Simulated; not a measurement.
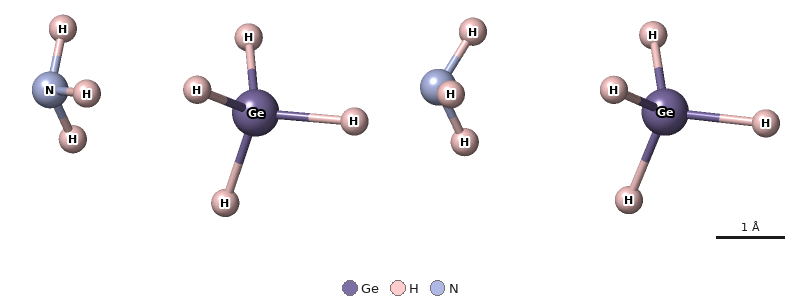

Two geometries of GeNH$_{7}$, drawn at one scale. One is the start of a relaxation, the other its converged end. A ball-and-stick model, seen at a tilt.

Theory: RKS LDA/def2-mTZVP. (no spin polarisation; force threshold 0.03 eV/Å; at most 50 steps)

> Which geometry has the lower energy?

The right one is the relaxed one. The run was meant to prepare an end point of a later path (reaction) calculation, from a guessed geometry; whether the relaxed structure still is that end point isn't judged here. After 7 accepted moves (9 points after the start) the energy has fallen by 2.05 kcal/mol. Largest force component: 0.73 eV/Å at the start, 0.0055 eV/Å at the end. The line search rejected the trial steps at points 2, 6 of the run, counted from 0. The forces were under the threshold at step 5 (counted from 0), but the run went on from there. The largest move after the best rigid fit is that of an H atom, 0.54 Å. By element the largest moves are H 0.54 Å, N 0.22 Å, Ge 0.15 Å. Some distances before and after: H–N 1.040 → 1.024 Å, Ge–H 1.546 → 1.538 Å. The run took 6.6 s on 1 thread of Intel(R) Xeon(R) 6975P-C (Granite Rapids) (shared host), peak memory 0.14 GiB.
